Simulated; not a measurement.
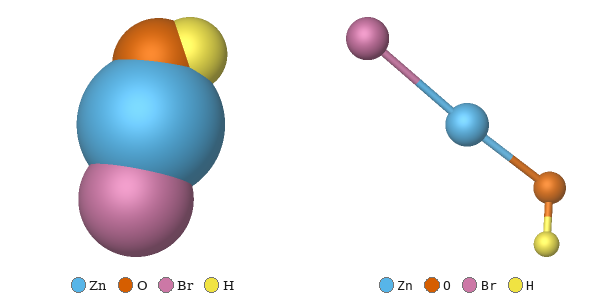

Two views of one molecule.

Computed geometry: PBE0-D4/def2-TZVP optimisation.

Describe the molecule.

The molecule is BrHOZn. All atoms lie on one plane. Coordination: 1 Zn linear; 1 O bent.

More results for the same structure follow; atom numbers are the same in all pictures, views and colours differ.

Shape

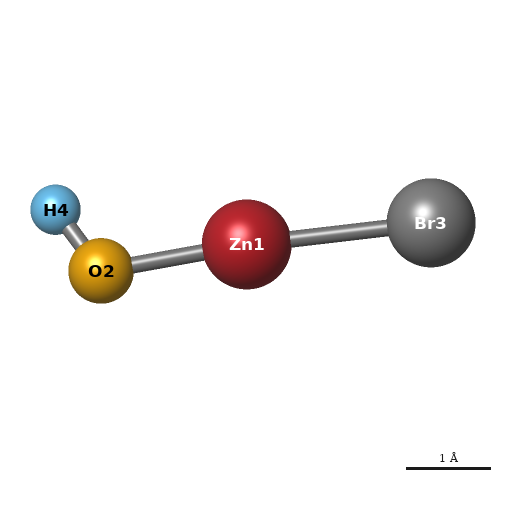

Atoms carry their numbers in the input.

List the bonds and their lengths.

| bond | length (Å) |
| --- | --- |
| Zn1–O2 | 1.769 |
| Zn1–Br3 | 2.221 |
| O2–H4 | 0.959 |

Electronic properties

Method: RKS PBE0-D4/def2-TZVPP.

Question: What is the LUMO energy (Kohn–Sham orbital)?

Answer: −1.42 eV.

Question: Give the HOMO energy (Kohn–Sham orbital) at this level.

Answer: −8.39 eV.

Dipole moment

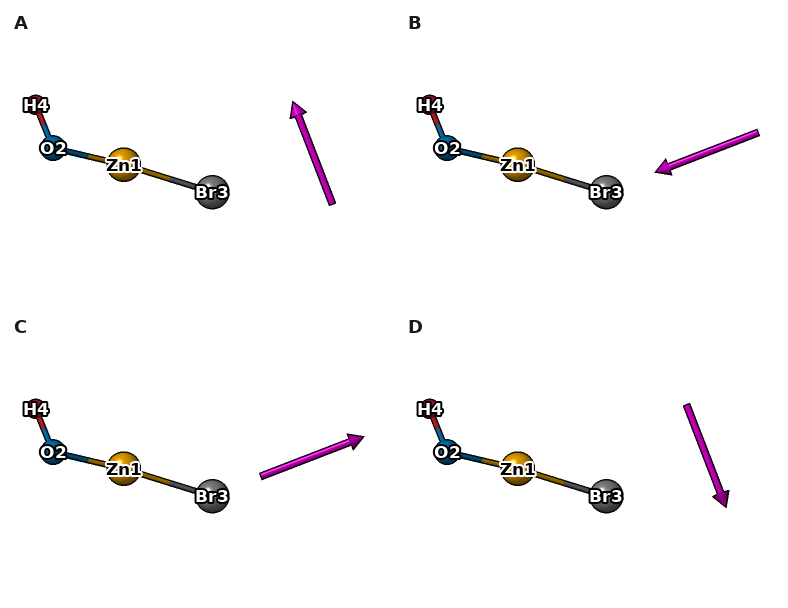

The same molecule four times, each with an arrow. Level of theory: RKS PBE0-D4/def2-TZVP.

Question: Which arrow points along the dipole moment, from the negative to the positive end?

Answer: A. The dipole moment is 1.55 D; it points from the side of Br3 to the side of H4 (the outermost atoms at the two ends).

Thermal motion

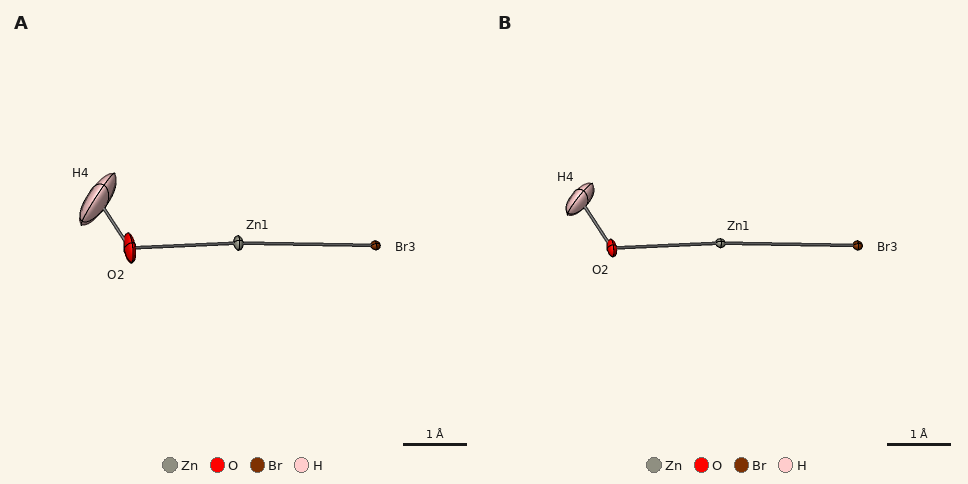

Displacement ellipsoids at the 50 % level, from the internal vibrations of the free molecule (harmonic, no overall translation or rotation; no half-axis is drawn under 0.075 Å). Vibrations computed with RKS PBE0-D4/def2-TZVP. One panel is for 200 K, the other for 600 K.

Question: Which panel is for 600 K?

Answer: A.

Question: How much does the mean-square displacement of O2 grow, and why?

Answer: U_eq goes from 0.0059 to 0.0160 Å², a factor of 2.7. Modes below kT (417 cm⁻¹ at 600 K) grow about in proportion to T, and the lowest lies at 123 cm⁻¹; the mean-square amplitude of a mode is its zero-point value times coth(ħω/2kT), which comes close to 1 only above about 3kT.

Charges

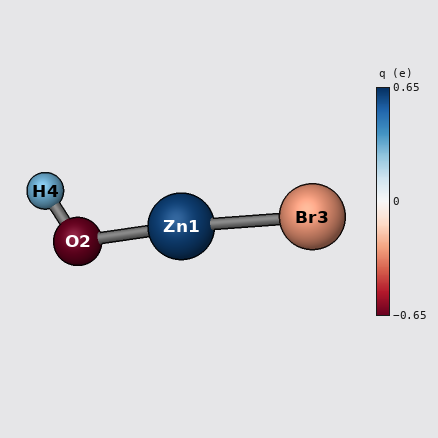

Atoms are coloured by their Mulliken charges. Method: RKS PBE0-D4/def2-TZVP.

Give the Mulliken charges atom by atom.

```json
{"atom": "Zn1", "value (e)": "0.61"}
{"atom": "O2", "value (e)": "−0.64"}
{"atom": "Br3", "value (e)": "−0.29"}
{"atom": "H4", "value (e)": "0.32"}
```

Mulliken values depend strongly on the basis set and can even reverse the polarity of a bond.

Wall-clock times with 4 atoms in the input: PBE0-D4/def2-TZVPP, 3.2 s; PBE0-D4/def2-TZVP relaxation, 17 s; PBE0-D4/def2-TZVP vibrational analysis, 43 s. They ran on 4 threads of Intel Xeon at 2.5 GHz. Launch command: `dft run in.yaml --threads 4 --pin off --events-out ev --progress --plain --max-ram 9574MiB`. The times give a sense of scale, and aren't a controlled comparison. The hosts were shared with other jobs. The program was a development build.
